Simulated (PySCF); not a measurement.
## EPR calculation of CO

CO, multiplicity 3, SMILES [C-]#[O+], computed with UKS PBE, pcH-2 on C O, non-relativistic, mean-field spin-orbit, GIAO (PySCF 2.14.0).

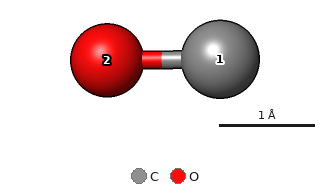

*The input geometry (ball-and-stick view, seen at a tilt; atoms are numbered from 1 in the order of the input).*

### Input file
```
{"job": {"kind": "epr", "xc": "PBE", "basis": "pcH-2"}, "charge": 0, "multiplicity": 3}
C     -0.000000     0.000000    -0.001990
O      0.000000    -0.000000     1.193540
```

The first line tells a small driver script what to run in PySCF; the rest is the geometry in Å.

### What the program printed
```
UKS, coarse grid
  cycle   1  E = -112.90493325  |g| = 5.67e-01
  cycle   2  E = -110.81415771  |g| = 2.15e+00
  cycle   3  E = -113.02655009  |g| = 8.30e-02
  cycle   4  E = -113.02984790  |g| = 3.46e-02
  cycle   5  E = -113.03043734  |g| = 6.88e-03
  cycle   6  E = -113.03046099  |g| = 2.46e-03
  cycle   7  E = -113.03046453  |g| = 5.96e-04
UKS, final grid
  cycle   1  E = -113.03047059  |g| = 1.52e-03
  cycle   2  E = -113.03045981  |g| = 5.54e-03
  cycle   3  E = -113.03047154  |g| = 8.39e-05
  cycle   4  E = -113.03047155  |g| = 5.72e-05
  cycle   5  E = -113.03047155  |g| = 5.01e-06
internal stability: stable
E = -113.03047155 Eh   <S^2> = 2.0104 (exact 2.0000)
g shifts (ppm)      1          2          3
  rmc          -192       -192       -192
  gc             33         14         32
  oz_so      -49113      -1286        233
  total      -49272      -1464         73
hyperfine (MHz)  atom isotope    a_iso     a_fc   dipolar eigenvalues
    0   13C     612.35     612.35    -59.24     11.42     47.82
    1   17O       8.54       8.54    -43.56    -12.16     55.71
zero-field splitting (cm-1)  D = -1.9052  E = -0.4396  (spin-spin 0.7400, spin-orbit -1.8176)
```

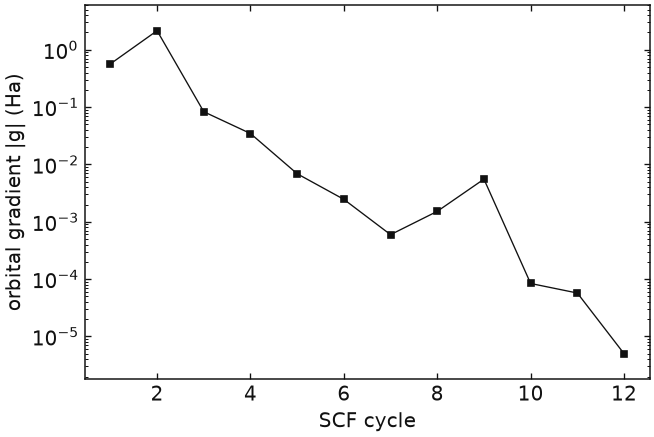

*Convergence of the self-consistent field: orbital gradient |g| against the SCF cycle.*

All cycles printed in the log are drawn one after another.

### Results in brief

- outcome: converged
- total energy: −113.030472 hartree
- ⟨S²⟩: 2.010
- isotropic g: 1.9854
- hardware: 2 threads of Intel Xeon @ 2.70GHz, 189 GiB of memory available, shared host
- wall time: 10 s (CPU time 15 s)
- peak memory: 0.33 GiB

### Remarks

Notes on the run: orbitally degenerate or nearly so: second-order g, spin-orbit hyperfine and D do not apply.
